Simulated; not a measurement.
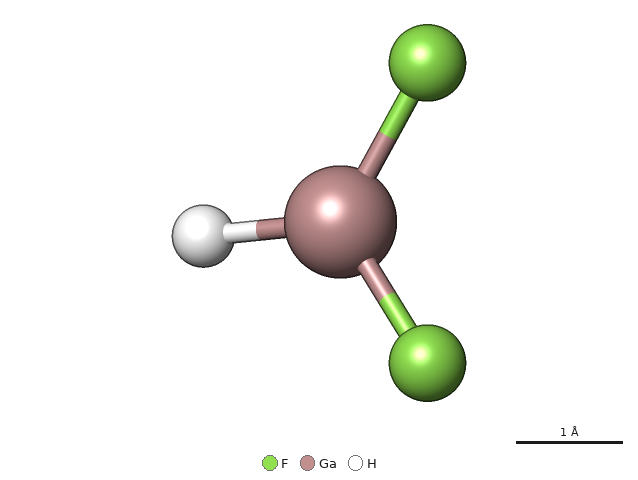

Starting geometry of the run.

The calculation was set up as follows.

```yaml
crystal:
  periodic: [false, false, false]
  atoms:
    - {symbol: F, position_ang: [-1.012379, -0.497121, 1.241169]}
    - {symbol: Ga, position_ang: [-0.022720, 0.032192, -0.088907]}
    - {symbol: F, position_ang: [1.659895, -0.330672, 0.167678]}
    - {symbol: H, position_ang: [-0.569196, 0.735400, -1.340241]}
basis:
  gaussian: {orbitals: def2-SVP}
hamiltonian: {xc: {name: PBE}}
md: {timestep: 2 fs, n_steps: 20, ensemble: nve, temperature: 300, initial_velocities: maxwell_boltzmann, seed: 592}
```

Command:

```sh
dft run in.yaml --threads 4 --pin off --events-out ev --progress --plain --max-ram 10444MiB
```

What the program printed (its end):

```
mean field -57805.77684605 eV, -2124.3231169296 hartree, gradient 2.8e-5 eV, S^2 0.000000; 1 other end points of the search recorded, 0 dependent functions left out
the calculation of the forces begins
reference -57805.77688261 eV, -2124.3231182731 hartree; 25, 25 occupied and 40, 40 virtual orbitals, 709 factors
md step    20: t =    40.00 fs  T =    40.2 K  F+E_penalty+E_count = -57805.77684605 eV  E_kin = 0.010381 eV  conserved = -57805.76646466 eV  (24 SCF iters)
Total energy: -57805.77688261 eV, -2124.3231182731 hartree
Atom 0 at    -1.090210    -0.470790     1.212056 Å, force    -0.136025    -0.231899     0.483907 eV/Å
Atom 1 at    -0.002355     0.014641    -0.061116 Å, force    -1.673533     0.757584    -0.992619 eV/Å
Atom 2 at     1.664303    -0.293004     0.093888 Å, force     1.704624    -0.418557     0.348055 eV/Å
Atom 3 at    -0.593988     0.743180    -1.323071 Å, force     0.104934    -0.107127     0.160657 eV/Å
Dipole moment:    -0.084073     0.151919    -0.287820 e Å
```

Self-consistency was reached.

Cost: the run behind this (4 atoms in its input) took 7 s of wall time on 4 threads of Arm Neoverse V2. The host was shared, and the program was a development build.
